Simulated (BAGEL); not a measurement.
# C3H7N (SMILES CN1CC1): HF/STO-3G (density fitting with qzvpp-jkfit)

What is the vertical ionisation energy of C3H7N at HF/STO-3G (density fitting with qzvpp-jkfit)? 

The results are computed with BAGEL 1.2.2.

### Step 1. The molecule

C3H7N: 11 atoms, total charge 0, spin state singlet. SMILES: `CN1CC1`. The coordinates come from a GFN2-xTB relaxation.

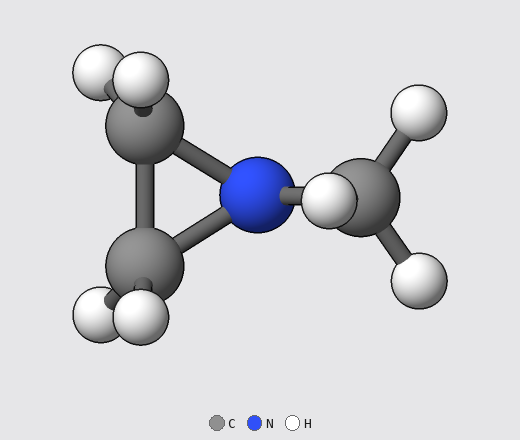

The structure, seen from a chosen angle (carbon grey, nitrogen blue, hydrogen white).

### Step 2. The energy at HF/STO-3G (density fitting with qzvpp-jkfit)

The input, input.json:

```json
{ "bagel" : [

{
  "title" : "molecule",
  "basis" : "sto-3g",
  "df_basis" : "qzvpp-jkfit",
  "angstrom" : "true",
  "geometry" : [
    { "atom" : "C", "xyz" : [      -0.724910,       1.113150,      -0.409340 ] },
    { "atom" : "N", "xyz" : [      -0.597410,      -0.289110,      -0.105270 ] },
    { "atom" : "C", "xyz" : [       0.269670,      -0.667800,       0.979860 ] },
    { "atom" : "C", "xyz" : [       0.648070,      -0.937150,      -0.423990 ] },
    { "atom" : "H", "xyz" : [      -1.044080,       1.216840,      -1.446560 ] },
    { "atom" : "H", "xyz" : [      -1.491830,       1.540600,       0.236700 ] },
    { "atom" : "H", "xyz" : [       0.209890,       1.675610,      -0.268860 ] },
    { "atom" : "H", "xyz" : [      -0.089640,      -1.475440,       1.601730 ] },
    { "atom" : "H", "xyz" : [       0.809210,       0.109130,       1.512890 ] },
    { "atom" : "H", "xyz" : [       0.562600,      -1.939820,      -0.818680 ] },
    { "atom" : "H", "xyz" : [       1.448440,      -0.346020,      -0.858480 ] }
  ]
},

{
  "title" : "hf"
},

{
  "title" : "print",
  "file" : "orbitals.molden",
  "orbitals" : "true"
}

]}
```

Launch:

```
$ BAGEL_NUM_THREADS=1 BAGEL input.json > input.out
```

Standard output:

```text
* using 1 threads per process

  ===============================================================
  ===============================================================

  *** Geometry ***

  { "atom" : "C", "xyz" : [     -1.369881,      2.103549,     -0.773540 ] },
  { "atom" : "N", "xyz" : [     -1.128941,     -0.546339,     -0.198931 ] },
  { "atom" : "C", "xyz" : [      0.509602,     -1.261959,      1.851667 ] },
  { "atom" : "C", "xyz" : [      1.224675,     -1.770957,     -0.801225 ] },
  { "atom" : "H", "xyz" : [     -1.973025,      2.299494,     -2.733602 ] },
  { "atom" : "H", "xyz" : [     -2.819150,      2.911312,      0.447298 ] },
  { "atom" : "H", "xyz" : [      0.396635,      3.166444,     -0.508072 ] },
  { "atom" : "H", "xyz" : [     -0.169395,     -2.788178,      3.026831 ] },
  { "atom" : "H", "xyz" : [      1.529185,      0.206226,      2.858948 ] },
  { "atom" : "H", "xyz" : [      1.063160,     -3.665729,     -1.547081 ] },
  { "atom" : "H", "xyz" : [      2.737155,     -0.653883,     -1.622292 ] },

  Number of auxiliary basis functions:      428

  Since a DF basis is specified, we compute 2- and 3-index integrals:
    o Being stored without compression. Storage requirement is 0.002 GB

  Number of basis functions:       27
  Number of electrons      :       32

    * METHOD: MOLECULE                             0.32

  *** RHF ***

  === Nuclear Repulsion ===
   127.8828406248

      * DIIS with orbital gradients will be used.

  === RHF iteration (sto-3g) ===
      0       -169.93824391          0.01188813           0.03
      1       -169.97318951          0.00353950           0.04
      2       -169.97616751          0.00093226           0.04
      3       -169.97649364          0.00013237           0.03
      4       -169.97650396          0.00004864           0.03
      5       -169.97650561          0.00000630           0.03
      6       -169.97650563          0.00000112           0.03
      7       -169.97650563          0.00000022           0.02
      8       -169.97650563          0.00000006           0.02
      9       -169.97650563          0.00000002           0.03
     10       -169.97650563          0.00000000           0.03
    * SCF iteration converged.

    * Permanent dipole moment:
           (   -0.466098,    -0.335693,    -0.061233) a.u.

    * METHOD: HF                                   0.48

    * METHOD: PRINT                                0.00

  ===============================================================
```

Wall time 1.3 s (1 thread of Intel Xeon at 2.50GHz (Skylake/Cascade Lake), shared host).

### Step 3. The doublet cation at the same level

The input, calc.json:

```json
{ "bagel": [

{
  "title": "molecule",
  "basis": "sto-3g",
  "df_basis": "qzvpp-jkfit",
  "angstrom": true,
  "geometry": [
    { "atom": "C", "xyz": [      -0.724910,       1.113150,      -0.409340 ] },
    { "atom": "N", "xyz": [      -0.597410,      -0.289110,      -0.105270 ] },
    { "atom": "C", "xyz": [       0.269670,      -0.667800,       0.979860 ] },
    { "atom": "C", "xyz": [       0.648070,      -0.937150,      -0.423990 ] },
    { "atom": "H", "xyz": [      -1.044080,       1.216840,      -1.446560 ] },
    { "atom": "H", "xyz": [      -1.491830,       1.540600,       0.236700 ] },
    { "atom": "H", "xyz": [       0.209890,       1.675610,      -0.268860 ] },
    { "atom": "H", "xyz": [      -0.089640,      -1.475440,       1.601730 ] },
    { "atom": "H", "xyz": [       0.809210,       0.109130,       1.512890 ] },
    { "atom": "H", "xyz": [       0.562600,      -1.939820,      -0.818680 ] },
    { "atom": "H", "xyz": [       1.448440,      -0.346020,      -0.858480 ] }
  ]
},

{ "title": "uhf", "charge": 1, "nopen": 1 },

{ "title": "print", "file": "orbitals.molden", "orbitals": true }

]}
```

Launch:

```
$ BAGEL_NUM_THREADS=1 BAGEL calc.json > calc.out
```

Standard output:

```text
* using 1 threads per process

  ===============================================================
  ===============================================================

  *** Geometry ***

  { "atom" : "C", "xyz" : [     -1.369881,      2.103549,     -0.773540 ] },
  { "atom" : "N", "xyz" : [     -1.128941,     -0.546339,     -0.198931 ] },
  { "atom" : "C", "xyz" : [      0.509602,     -1.261959,      1.851667 ] },
  { "atom" : "C", "xyz" : [      1.224675,     -1.770957,     -0.801225 ] },
  { "atom" : "H", "xyz" : [     -1.973025,      2.299494,     -2.733602 ] },
  { "atom" : "H", "xyz" : [     -2.819150,      2.911312,      0.447298 ] },
  { "atom" : "H", "xyz" : [      0.396635,      3.166444,     -0.508072 ] },
  { "atom" : "H", "xyz" : [     -0.169395,     -2.788178,      3.026831 ] },
  { "atom" : "H", "xyz" : [      1.529185,      0.206226,      2.858948 ] },
  { "atom" : "H", "xyz" : [      1.063160,     -3.665729,     -1.547081 ] },
  { "atom" : "H", "xyz" : [      2.737155,     -0.653883,     -1.622292 ] },

  Number of auxiliary basis functions:      428

  Since a DF basis is specified, we compute 2- and 3-index integrals:
    o Being stored without compression. Storage requirement is 0.002 GB

  Number of basis functions:       27
  Number of electrons      :       32

    * METHOD: MOLECULE                             0.33

  *** Open-shell HF ***

  === Nuclear Repulsion ===
   127.8828406248

      * DIIS with orbital gradients will be used.

  === UHF iteration (sto-3g) ===
      0       -169.64165683          0.03188408           0.05
      1       -169.72616625          0.00934576           0.04
      2       -169.73755705          0.00485712           0.05
      3       -169.74299645          0.00298704           0.04
      4       -169.74566719          0.00123998           0.06
      5       -169.74625022          0.00074865           0.05
      6       -169.74652883          0.00029136           0.04
      7       -169.74658011          0.00006787           0.04
      8       -169.74658384          0.00001561           0.04
      9       -169.74658423          0.00000593           0.05
     10       -169.74658434          0.00000193           0.05
     11       -169.74658436          0.00000094           0.05
     12       -169.74658437          0.00000048           0.05
     13       -169.74658437          0.00000013           0.05
     14       -169.74658437          0.00000003           0.05
     15       -169.74658437          0.00000001           0.05
     16       -169.74658437          0.00000001           0.05
    * SCF iteration converged.

    * S^2 (UHF) is 0.7586

    * Permanent dipole moment:
           (   -0.155392,    -0.012215,    -0.039170) a.u.

    * METHOD: UHF                                  0.98

    * METHOD: PRINT                                0.00

  ===============================================================
```

It took 1.9 s on 1 thread of Intel Xeon at 2.50GHz (Skylake/Cascade Lake), shared host.

### Step 4. Outcome

Level: HF/STO-3G (density fitting with qzvpp-jkfit).

| quantity | value |
| --- | --- |
| singlet C3H7N: total energy | -169.97651 Eh |
| singlet C3H7N: dipole moment | 1.47 D |
| singlet C3H7N: HOMO energy | -8.34 eV |
| singlet C3H7N: LUMO energy | 13.07 eV |
| singlet C3H7N: HOMO–LUMO gap | 21.41 eV |
| doublet cation: total energy | -169.74658 Eh |
| doublet cation: ⟨S²⟩ | 0.759 |
| vertical ionisation energy (to the doublet cation) | 6.256 eV |

**Reading.** The vertical ionisation energy comes to 6.26 eV (144 kcal/mol). −ε(HOMO) before ionisation, 8.34 eV, is 2.08 eV above this ionisation energy. In a minimal basis such a difference can be off by several eV, whatever the method.
